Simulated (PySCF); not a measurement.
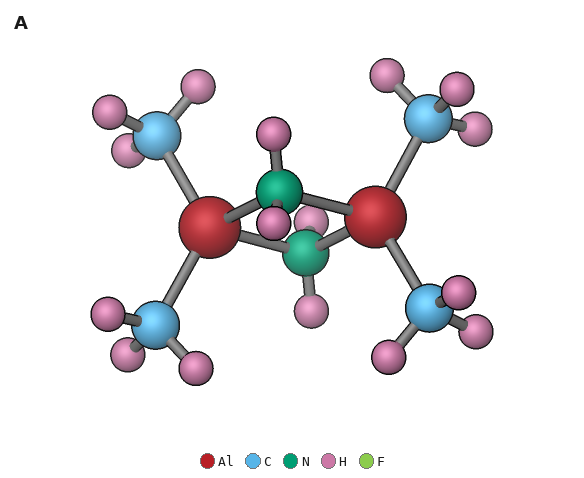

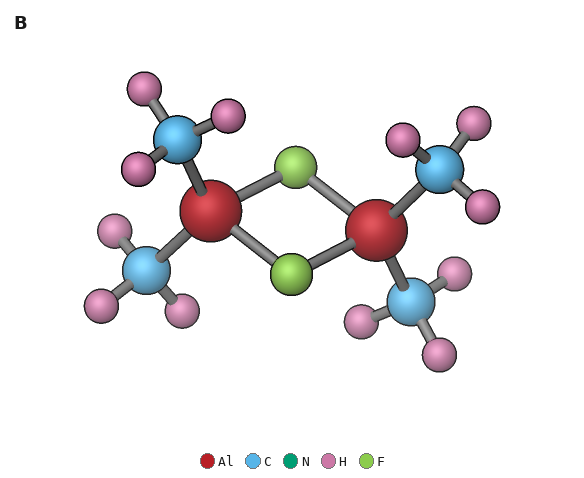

Two related species, optimised with PBE0-D3(BJ)/def2-SVP; properties computed with PySCF 2.14.0. Both: charge 0, singlet.

### Identify both.

A is (Me2Al-mu-NH2)2, B is (Me2Al-mu-F)2.

Compare them. With PBE/pcSseg-1 (pcSseg-2 on Al): dipole moment (D), HOMO–LUMO gap (eV), HOMO energy (Kohn–Sham orbital) (eV). With B3LYP/def2-SVPD: lowest vertical singlet excitation (eV), mean static polarisability (bohr³).

```json
{"quantity": "dipole moment (D)", "A": "0.03", "B": "0.01"}
{"quantity": "HOMO–LUMO gap (eV)", "A": "5.70", "B": "6.19"}
{"quantity": "HOMO energy (Kohn–Sham orbital) (eV)", "A": "−6.01", "B": "−6.45"}
{"quantity": "lowest vertical singlet excitation (eV)", "A": "5.88", "B": "6.49"}
{"quantity": "mean static polarisability (bohr³)", "A": "116.8", "B": "97.8"}
```

Each is one conformer, and no frequency run is at hand to confirm it as a minimum.

Time and hardware: 6 timed runs behind this (inputs of 20 to 24 atoms) took 27 s to 3.4 min of wall time each (median 47 s), on 2 threads of AMD EPYC 9R45 or Intel Xeon 6975P-C. The hosts were shared with other jobs.
